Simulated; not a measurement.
# A thicker film of Li2Se (110) from two thinner ones

In a field along its normal an insulating film takes a dipole p. Written as a length, p/(ε₀AE), it should grow by 1 − 1/ε for each ångström added.

**Method.** Plane waves with PAW datasets (the program's set soft_2), PBEsol; antifluorite films relaxed at a bulk in-plane lattice constant near the measured one, then held in weak fields of both signs with a dipole correction (A is the cell's area, E the outer field).

| run | distance between the outer atoms (Å) | p/(ε₀AE) (Å) |
| --- | --- | --- |
| 4 units | 6.193 | 7.200 |
| 6 units | 10.401 | 10.442 |
| 9 units | 16.685 | ? |

**Question.** What value belongs in the row marked “?”, and how far can the other rows tell?

Two rows fix a line: slope = (10.442 − 7.200) / (10.401 − 6.193) = 0.7704, intercept 2.4290. That slope means ε = 1/(1 − 0.7704) = 4.36. At 16.685 it gives 0.7704 × 16.685 + 2.4290 = 15.283 Å, beyond the rows fitted. Rounding of the rows alone allows about ±0.004 Å there; two rows can't show whether the line holds.

The run itself gives 15.293 Å: a miss of +0.010 Å, or 0.1 % of the value. The length is met to within 1 %, though ε is more sensitive than the length: the two thickest films give ε = 4.39.

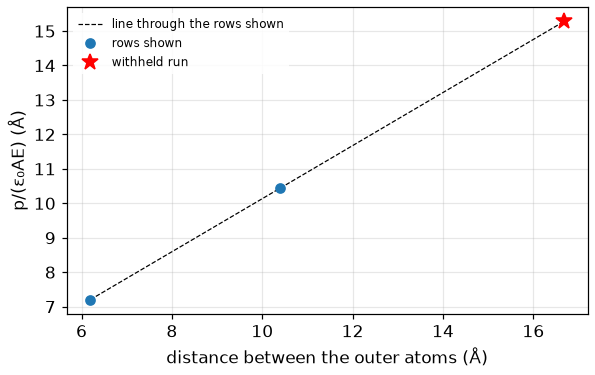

The fit and the withheld run.

**Limits.** This is the electronic response alone. A unit is one step of the cut along the normal (a plane, a pair of planes or a cell), and the layers relax along it, away from their bulk spacing where the functional's lattice constant differs from the one held.

Measured cost of this study's runs, whether or not they are used above (PBEsol, Li2Se, k-mesh 6×6×1, cutoff 420 eV), all on 4 threads of Arm Neoverse V1, shared host:

| run | atoms | runs | wall time |
| --- | --- | --- | --- |
| relaxation of atoms | 12 | 3 | 47 s to 1.7 min each |
| SCF | 12 | 2 | 21 s each |
| relaxation of atoms | 18 | 1 | 3.2 min |
| SCF | 18 | 2 | 42 to 43 s each |
| relaxation of atoms and DOS | 27 | 1 | 8.2 min |
| SCF | 27 | 2 | 95 to 99 s each |
| relaxation of atoms | 27 | 2 | 3.3 min each |
